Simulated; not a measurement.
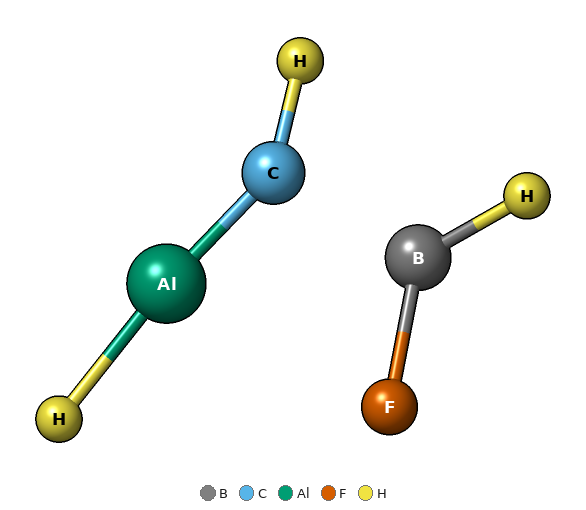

Starting geometry of the run.

Input file:

```yaml
crystal:
  periodic: [false, false, false]
  atoms:
    - {symbol: B, position_ang: [0.658465, -0.897282, -0.068563]}
    - {symbol: C, position_ang: [0.066998, 0.827628, 0.532732]}
    - {symbol: Al, position_ang: [-1.085079, 1.015399, -0.159116]}
    - {symbol: F, position_ang: [-0.142983, -1.598774, -1.037681]}
    - {symbol: H, position_ang: [-2.341827, 1.050754, -1.013361]}
    - {symbol: H, position_ang: [0.703238, 1.309344, 1.258641]}
    - {symbol: H, position_ang: [1.620853, -1.406300, 0.301854]}
basis:
  gaussian: {orbitals: def2-SVP}
hamiltonian: {xc: pbe, dispersion: d4}
relax: {f_tol: 0.03, max_steps: 250}
```

It was started with:

```sh
dft run in.yaml --threads 2 --pin off --events-out ev --progress --plain --max-ram 4352MiB
```

What the program printed (its end):

```
827 factors; their error is unknown
mean field -11061.70276750 eV, -406.5100788140 hartree, gradient 1.8e-5 eV, S^2 0.000000; 1 other end points of the search recorded, 0 dependent functions left out
the calculation of the forces begins
reference -11061.70280501 eV, -406.5100801928 hartree; 18, 18 occupied and 57, 57 virtual orbitals, 827 factors
Total energy: -11061.82021968 eV, -406.5143951023 hartree
Atom 0 at     0.732692    -0.644837     0.135212 Å, force    -0.008830    -0.001455    -0.006785 eV/Å
Atom 1 at     0.372198     0.669515     0.645786 Å, force    -0.005255    -0.008785    -0.008697 eV/Å
Atom 2 at    -1.129372     0.608156    -0.432171 Å, force    -0.005127    -0.007853    -0.007198 eV/Å
Atom 3 at    -0.423049    -1.061194    -0.909872 Å, force     0.011521     0.001296     0.008855 eV/Å
Atom 4 at    -2.491326     0.963215    -1.169991 Å, force     0.002580     0.006079     0.004643 eV/Å
Atom 5 at     0.881240     1.310785     1.371584 Å, force     0.006633     0.007551     0.008780 eV/Å
Atom 6 at     1.537282    -1.544870     0.173958 Å, force    -0.001522     0.003167     0.000401 eV/Å
Dipole moment:    -0.316087     0.174180    -0.118642 e Å
```

Time and hardware: the run behind this (7 atoms in its input) took 13 s on 2 threads of Arm Neoverse V2. The host was shared, and the program was a development build.
